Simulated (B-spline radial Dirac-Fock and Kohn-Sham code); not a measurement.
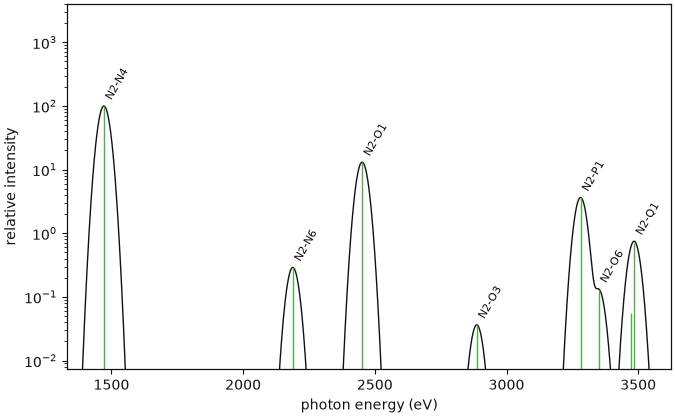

X-ray emission lines that fill an N2 (4p1/2) hole, broadened by a Gaussian of 44 eV full width, on a logarithmic intensity axis. The figure is for atomic Og in the configuration [Rn] 5f14 6d10 7s2 7p6. Level of theory: independent-particle rates on relativistic LDA orbitals of the hole state (multipoles to L = 3), energies from Dirac–Fock ΔSCF; calculated with a B-spline radial code. Widths ruled by Coster–Kronig decay come out up to twice the measured ones in this model.

### How far apart are N2-N4 and N2-O1, and what is their intensity ratio?

981 eV apart, with N2-O1 at 0.13 of the intensity of N2-N4.

### What multipole carries the N2-N6 line?

E2; it is forbidden as an electric dipole and holds 0.25 % of the emission.

### What are the natural width, lifetime and fluorescence yield of the N2 hole?

Width 29.2 eV, lifetime 0.0225 fs, fluorescence yield 0.00261.

### Which line is the strongest, where is it and what share of the photons does it carry?

N2-N4 at 1.4713 keV, 84.8 % of the radiative decays.
